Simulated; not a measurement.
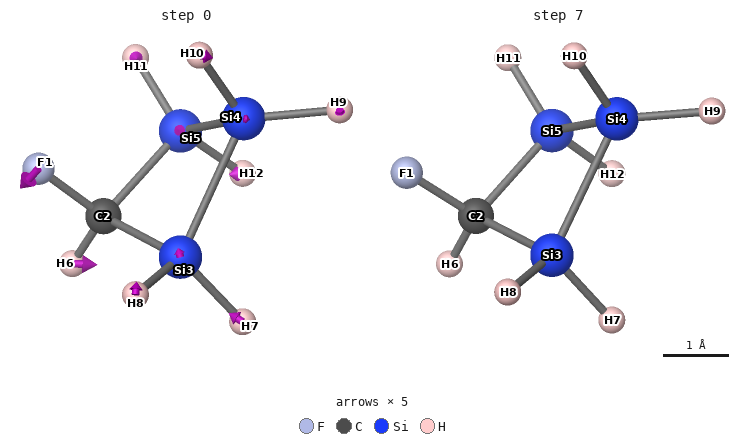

The structure of CH7FSi3 before (left) and after (right) a relaxation, at one scale. The purple arrows give the displacements, 5 times their true length.

The picture is a ball-and-stick view, seen from a free direction.

The start comes from PBE-D4/def2-SVP.

Level of theory: RKS PBE0-D4/def2-TZVP.

The input:
```yaml
crystal:
  periodic: [false, false, false]
  atoms:
    - {symbol: F, position_ang: [-1.665141, -0.130081, 1.358620]}
    - {symbol: C, position_ang: [-0.781355, 0.805766, 0.756229]}
    - {symbol: Si, position_ang: [-0.828294, 0.418705, -1.144398]}
    - {symbol: Si, position_ang: [0.670234, -1.364121, -0.721281]}
    - {symbol: Si, position_ang: [1.004711, 0.124591, 1.088424]}
    - {symbol: H, position_ang: [-1.042574, 1.827681, 1.105347]}
    - {symbol: H, position_ang: [-0.124382, 1.510817, -1.910598]}
    - {symbol: H, position_ang: [-2.212862, 0.213316, -1.696430]}
    - {symbol: H, position_ang: [1.795601, -1.634056, -1.680789]}
    - {symbol: H, position_ang: [-0.003648, -2.653042, -0.337412]}
    - {symbol: H, position_ang: [1.233193, -0.339562, 2.501329]}
    - {symbol: H, position_ang: [2.031217, 1.164884, 0.715058]}
basis:
  gaussian: {orbitals: def2-TZVP}
hamiltonian: {xc: pbe0, dispersion: d4}
relax: {f_tol: 0.005, max_steps: 150}
```

Run as
```bash
dft run in.yaml --threads 4 --pin off --events-out ev --progress --plain --max-ram 10444MiB
```

### Summarise the run.

F1 moves most after the best rigid fit: 0.10 Å. Largest moves by element: F 0.10 Å, H 0.08 Å, Si 0.03 Å, C 0.01 Å. Among the contacts that change: C2–H6 1.111 → 1.092 Å, C2–Si3 1.940 → 1.922 Å, Si3–H7 1.508 → 1.490 Å, Si3–H8 1.505 → 1.487 Å. Among the angles between lasting bonds that change: F1–C2–Si3 105.6° → 107.8°. The energy falls by 3.96 kJ/mol in 6 accepted moves (7 points after the start). Largest force component: 0.62 eV/Å at the start, 0.0018 eV/Å at the end. The line search rejected the trial step at point 5 of the run, counted from 0.

Timing: the PBE0-D4/def2-TZVP relaxation behind this (12 atoms in its input) took 30 s of wall time on 4 threads of Intel Xeon at 2.6 GHz. The host was shared, so the time is rough. The program was a development build.
